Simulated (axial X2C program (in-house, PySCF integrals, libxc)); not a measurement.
Relativistic diatomic calculation, with input and output: SgP⁺

SgP⁺, single determinant with Ω = 1. The distance is the PBE0 minimum at charge 1. Computed at this level: expectation values, HF and Kohn-Sham, two-component X2C with atomic mean-field Coulomb and Gaunt terms, Sg dyall-cv3z, P dyall-v3z (cores contracted) (axial X2C program (in-house, PySCF integrals, libxc)).

## Input
```
{"zs": [106, 15], "q": 1, "bas": ["dyall-cv3z", "dyall-v3z"], "r0": 2.3, "levels": ["PBE0", "HF", "B3LYP", "PBE", "BP86"], "nst": 3}
```

The line is the task of a batch: nuclear charges, charge, bases, the levels to run, a first guess of the distance and further settings. This report covers the levels named above. The log is that of the reference distance, started from orbitals converged before.

Launched within a batch (the task file carries these settings):
```bash
python <driver script> task.json out
```

## Output
```
two-component X2C + atomic mean field  PBE0
basis functions 268  fitting functions 1233  grid points 5079
iter        total energy     max residual
   1     -41008.594768442     9.54e-06
   2     -41008.594768444     1.02e-05
   3     -41008.594768447     2.54e-06
converged
one-electron -56021.76231066  Coulomb 15340.89293771  exact exchange -163.22170775  xc functional -502.83808713  nuclear repulsion 389.35296870  atomic mean-field constant -51.01856932
```

## Expectation values by level of theory

```csv
quantity,PBE0,HF,B3LYP,PBE,BP86
effective field for an electron dipole moment (GV/cm),159,408,115,125,121
field gradient at the first nucleus (a.u.),−6.59,−8.14,−6.42,−7.38,−7.42
field gradient at the second nucleus (a.u.),−0.987,−1.48,−0.898,−0.795,−0.800
"A∥/gI, first nucleus (MHz)",−13200,−19700,−10700,−10900,−10800
"A∥/gI, second nucleus (MHz)",−88.1,−98.8,−88.0,−76.1,−73.6
```

Each column comes from one determinant with 2 or more unpaired spinors, which can mix states, in a basis with contracted cores. The levels disagree widely: the effective field runs from 115 to 408 GV/cm. They may not all have settled in the same state, and these values aren't reliable properties of the molecule.

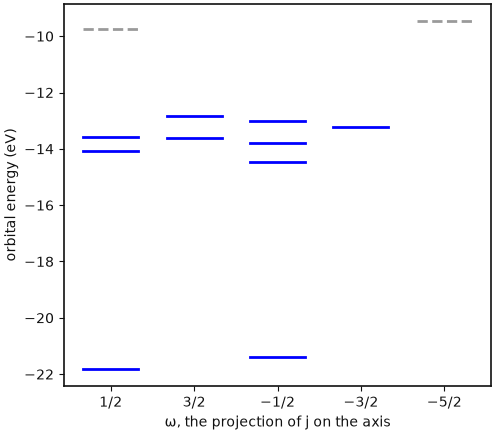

*Orbital energies (PBE0) near the frontier at 2.16 Å, filled (solid) and empty (dashed).*

The highest filled spinor (3/2; 54 % Sg d, 37 % P p) lies at −12.84 eV, the lowest empty one (1/2; 43 % Sg d, 39 % Sg s) at −9.73 eV.

## Results in brief

```
   quantity                                                                 value
    outcome                       converged; the levels of theory disagree widely
   hardware  1 thread of Arm Neoverse V2, 24 GiB of memory available, shared host
  wall time                                                                 8.8 s
peak memory                                                              0.52 GiB
```
